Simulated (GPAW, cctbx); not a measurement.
# Structure factors of NaCl by PBE, LDA and revPBE

NaCl (space group Fm3̄m, No. 225), with a = 5.682 Å. The same cell was run with PBE, LDA and revPBE in GPAW, and the bars show how far three structure factors of the conventional cell lie from those by PBE. The geometry is the one relaxed with PBE. Core electrons are frozen as in free atoms.

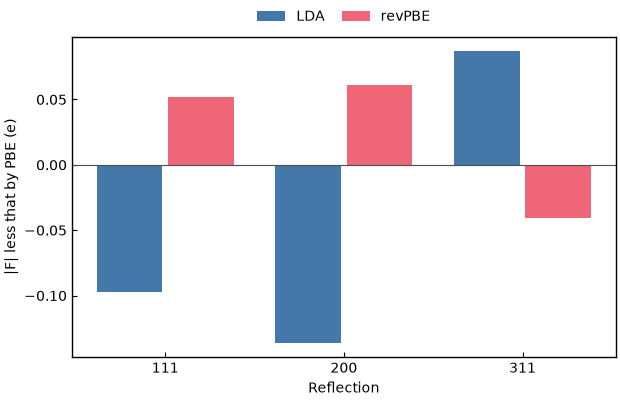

| functional | F(111) (e) | F(200) (e) | F(311) (e) |
| --- | --- | --- | --- |
| PBE | 18.974 | 86.150 | 10.884 |
| LDA | 18.877 | 86.014 | 10.971 |
| revPBE | 19.026 | 86.211 | 10.843 |

The largest difference is −0.136 e, by LDA on 200. For comparison, bonding itself changes |F| of 200 by 0.553 e with PBE, so the choice of functional is a small correction to it.

Values given without a source come from calculations.

What the underlying runs cost (NaCl), on shared hosts:

| program | run | level | atoms | k-mesh | cutoff | hardware | runs | wall time |
| --- | --- | --- | --- | --- | --- | --- | --- | --- |
| GPAW | SCF and density | PBE | 2 | 6×6×6 | 450 eV | 4 MPI ranks of Arm Neoverse N1 | 1 | 6.2 s |
| cctbx | structure factors | – | – | – | – | 1 thread of Arm Neoverse N1 | 3 | 0.4 to 0.44 s each |
| GPAW | SCF and density | LDA | 2 | 6×6×6 | 450 eV | 4 MPI ranks of Arm Neoverse N1 | 1 | 5.7 s |
| GPAW | SCF and density | revPBE | 2 | 6×6×6 | 450 eV | 4 MPI ranks of Arm Neoverse N1 | 1 | 6 s |

Each time is that of one step. Some steps read the files of earlier runs, which need not all be listed here.
